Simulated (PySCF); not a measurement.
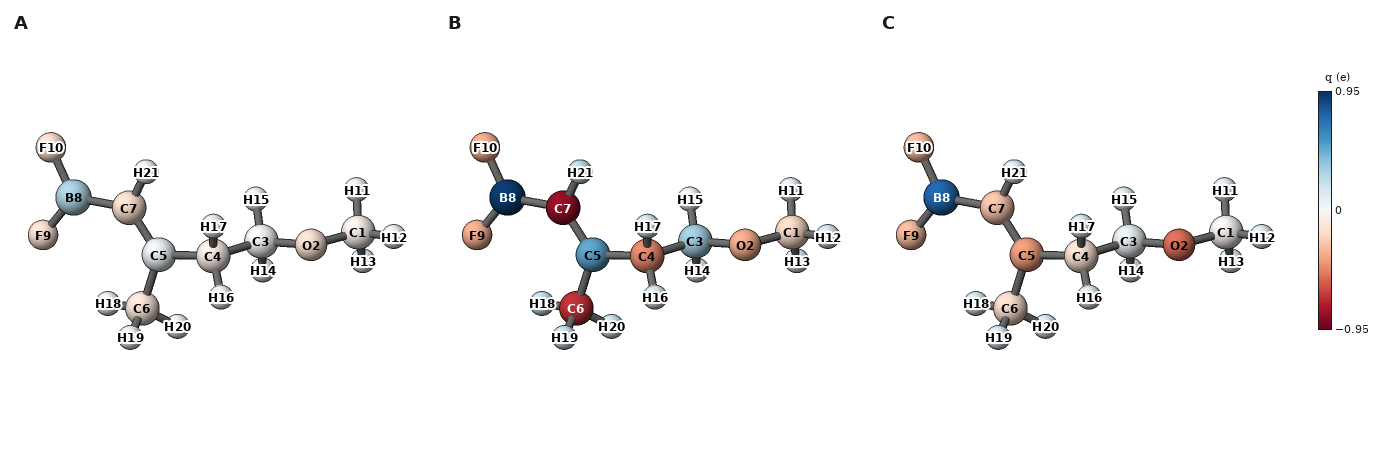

Atomic charges of one calculation by 3 schemes, on one colour scale. The computed structure is the end point of a GFN2-xTB optimisation. No frequency run is at hand to confirm it as a minimum. Method: PBE0/pcSseg-1 (PySCF 2.14.0).

**The schemes are ESP-fitted, Hirshfeld, Mulliken. Which panel shows which?**

A Hirshfeld, B ESP-fitted, C Mulliken.

List the charges (e), one line for each set of equivalent atoms.

| atom | Hirshfeld | ESP-fitted | Mulliken |
| --- | --- | --- | --- |
| C1 | −0.04 | −0.18 | −0.03 |
| O2 | −0.14 | −0.35 | −0.52 |
| C3 | 0.01 | 0.32 | 0.08 |
| C4 | −0.07 | −0.45 | −0.14 |
| C5 | 0.06 | 0.50 | −0.39 |
| C6 | −0.12 | −0.69 | −0.16 |
| C7 | −0.16 | −0.82 | −0.26 |
| B8 | 0.29 | 0.90 | 0.75 |
| F9 | −0.14 | −0.34 | −0.30 |
| F10 | −0.15 | −0.34 | −0.29 |
| H11 | 0.04 | 0.09 | 0.09 |
| H12 | 0.05 | 0.13 | 0.12 |
| H13 | 0.04 | 0.08 | 0.09 |
| H14 | 0.03 | 0.01 | 0.10 |
| H15 | 0.03 | 0.01 | 0.11 |
| H16 | 0.05 | 0.14 | 0.13 |
| H17 | 0.05 | 0.14 | 0.14 |
| H18 | 0.04 | 0.20 | 0.14 |
| H19 | 0.05 | 0.20 | 0.14 |
| H20 | 0.05 | 0.19 | 0.12 |
| H21 | 0.04 | 0.24 | 0.10 |

The geometry is semi-empirical. Around B such bond lengths and angles can be off by a tenth of an ångström or more and by several degrees, and values that hang on the shape move with them.

The PBE0/pcSseg-1 NMR shielding run behind this (21 atoms in its input) needed 43 s of wall time on one thread of Arm Neoverse V1, with a peak memory of 1 GiB. The host was shared, so the time is rough.
